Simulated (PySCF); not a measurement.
NMR shielding calculation, with input and output: C₅H₇F₂NOSi

C₅H₇F₂NOSi, computed with GIAO PBE0/pcSseg-1 NMR shielding, non-relativistic, IEF-PCM acetonitrile (PySCF 2.14.0).

The geometry comes from this level: PBE0-D3(BJ)/def2-SVP. It belongs to a series of runs on one base structure; here: solvent acetonitrile. Figures and captions count atoms from 1; the log counts them from 0 in places.

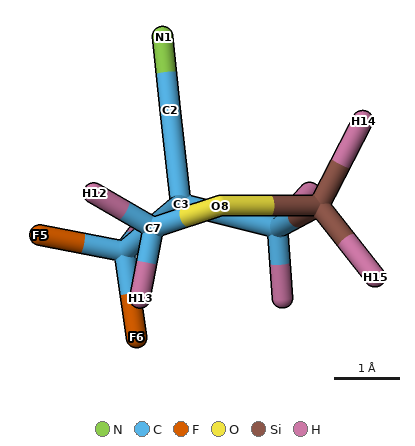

Fig. 1: The structure as given in the input (stick view, seen at a tilt; atoms are numbered from 1 in the order of the input).

**Input**
```
{"job": {"kind": "nmr", "xc": "PBE0", "basis": "pcSseg-1", "solvent": "acetonitrile", "pop": true}, "charge": 0, "multiplicity": 1}
N     -0.482871     3.016880    -0.626888
C     -0.667656     1.892040    -0.428696
C     -0.900018     0.464550    -0.193899
C     -2.408101     0.201406    -0.268372
F     -3.030023     0.834949     0.743979
F     -2.639727    -1.120797    -0.129634
C     -0.342627     0.067936     1.206097
O      1.047196    -0.073489     1.118268
Si     1.593725    -0.486605    -0.418512
C     -0.112884    -0.362919    -1.236705
H     -2.846176     0.538312    -1.223223
H     -0.592081     0.833453     1.954570
H     -0.822986    -0.880209     1.507413
H      2.609098     0.489157    -0.897079
H      2.153179    -1.867020    -0.463539
H     -0.141592     0.090256    -2.237251
H     -0.557439    -1.368844    -1.297626
```

The first line tells a small driver script what to run in PySCF; the rest is the geometry in Å.

Command:
```bash
OMP_NUM_THREADS=1 python <driver script> task.json out
```

**Log**
```
coarse grid: 15720 points
cycle   1  E = -812.9245715194  dE =  1.474e+00  |g| = 9.795e-01  |ddm| = 3.828e+00
cycle   2  E = -812.6013460382  dE =  3.232e-01  |g| = 1.650e+00  |ddm| = 2.096e+00
cycle   3  E = -813.0855497874  dE = -4.842e-01  |g| = 2.265e-01  |ddm| = 1.505e+00
cycle   4  E = -813.0946865979  dE = -9.137e-03  |g| = 9.831e-02  |ddm| = 2.041e-01
cycle   5  E = -813.0965439001  dE = -1.857e-03  |g| = 2.441e-02  |ddm| = 7.876e-02
cycle   6  E = -813.0966578143  dE = -1.139e-04  |g| = 6.024e-03  |ddm| = 2.367e-02
cycle   7  E = -813.0966643373  dE = -6.523e-06  |g| = 1.264e-03  |ddm| = 5.103e-03
final grid: 150984 points
cycle   8  E = -813.1797462559  dE = -4.547e-05  |g| = 1.066e-02  |ddm| = 3.642e-02
cycle   9  E = -813.1797221998  dE =  2.406e-05  |g| = 1.587e-02  |ddm| = 2.035e-02
cycle  10  E = -813.1797674381  dE = -4.524e-05  |g| = 1.162e-03  |ddm| = 1.253e-02
cycle  11  E = -813.1797676768  dE = -2.387e-07  |g| = 4.053e-04  |ddm| = 1.201e-03
cycle  12  E = -813.1797676990  dE = -2.218e-08  |g| = 2.349e-04  |ddm| = 3.830e-04
cycle  13  E = -813.1797677102  dE = -1.127e-08  |g| = 5.618e-05  |ddm| = 1.920e-04
cycle  14  E = -813.1797677109  dE = -6.273e-10  |g| = 1.250e-05  |ddm| = 5.296e-05
```

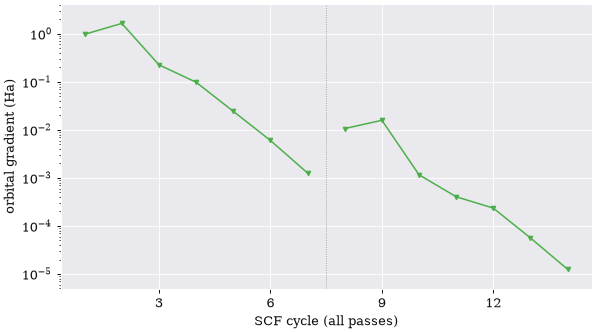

Fig. 2: Convergence of the self-consistent field: orbital gradient against the SCF cycle. The dotted line marks the change from a coarse to the final integration grid. The first 7 cycles use a coarse grid, the final grid takes over at cycle 8, and the field converges after 14 cycles in all.

```
converged SCF energy = -813.1797677109

GIAO shielding tensors (ppm)
atom      isotropic    diamagn.    paramagn.     s11        s22        s33       span
  0 N      -27.478     341.944    -369.422   -207.330   -165.204    290.101    497.431
  1 C       53.934     260.737    -206.803    -71.458    -59.675    292.936    364.394
  2 C      136.929     254.037    -117.108    127.111    134.655    149.021     21.911
  3 C       65.882     236.893    -171.011     49.494     68.590     79.562     30.068
  4 F      319.737     471.318    -151.581    226.177    340.253    392.782    166.604
  5 F      325.101     473.698    -148.597    229.763    344.379    401.162    171.399
  6 C      113.130     242.033    -128.903     77.448    107.719    154.221     76.773
  7 O      310.830     396.949     -86.119    264.139    288.308    380.044    115.905
  8 Si     340.364     878.767    -538.404    282.928    320.910    417.252    134.324
  9 C      167.353     252.449     -85.096    148.981    157.569    195.510     46.529
 10 H       24.891      26.619      -1.728     22.942     23.452     28.280      5.338
 11 H       26.708      28.974      -2.266     21.774     27.284     31.065      9.291
 12 H       27.086      29.644      -2.558     21.503     27.806     31.950     10.446
 13 H       26.105      28.731      -2.626     23.169     23.349     31.797      8.627
 14 H       26.153      28.121      -1.967     23.011     23.463     31.986      8.975
 15 H       29.660      30.449      -0.788     25.286     27.146     36.550     11.264
 16 H       29.448      31.094      -1.646     24.096     28.316     35.931     11.835
```

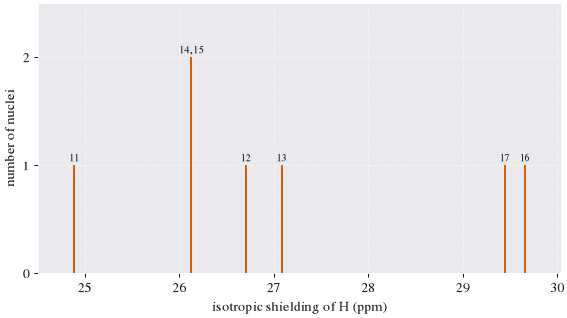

Fig. 3: Isotropic shieldings of the hydrogen nuclei in this fixed geometry, labelled by atom number; shielding grows to the right, so chemical shift grows to the left. The least shielded is H11 (24.9 ppm), the most shielded H16 (29.7 ppm).

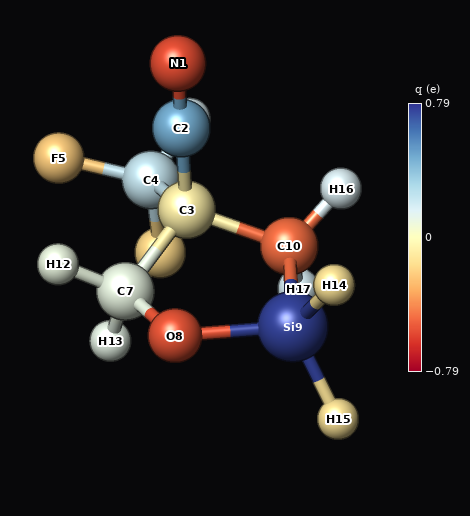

Fig. 4: ESP-fitted charges, as the colour of each atom (ball-and-stick view, seen at a tilt; atoms are numbered from 1 in the order of the input). By element: N −0.55, C −0.47 to +0.47, F −0.21 to −0.18, O −0.53, Si +0.75 and H −0.13 to +0.18 e.

**Results in brief**

```json
{"quantity": "outcome", "value": "converged"}
{"quantity": "total energy", "value": "−813.179768 hartree"}
{"quantity": "HOMO", "value": "−8.29 eV"}
{"quantity": "LUMO", "value": "0.07 eV"}
{"quantity": "dipole moment", "value": "4.74 D"}
{"quantity": "isotropic shielding, N", "value": "−27.5 ppm"}
{"quantity": "isotropic shielding, C", "value": "53.9 to 167.4 ppm"}
{"quantity": "isotropic shielding, F", "value": "319.7 to 325.1 ppm"}
{"quantity": "isotropic shielding, O", "value": "310.8 ppm"}
{"quantity": "isotropic shielding, Si", "value": "340.4 ppm"}
{"quantity": "hardware", "value": "1 CPU thread, shared host"}
{"quantity": "wall time", "value": "46 s"}
{"quantity": "peak memory", "value": "1.1 GiB"}
```

Hardware: one thread of Arm Neoverse V1. The machine was shared with other jobs.
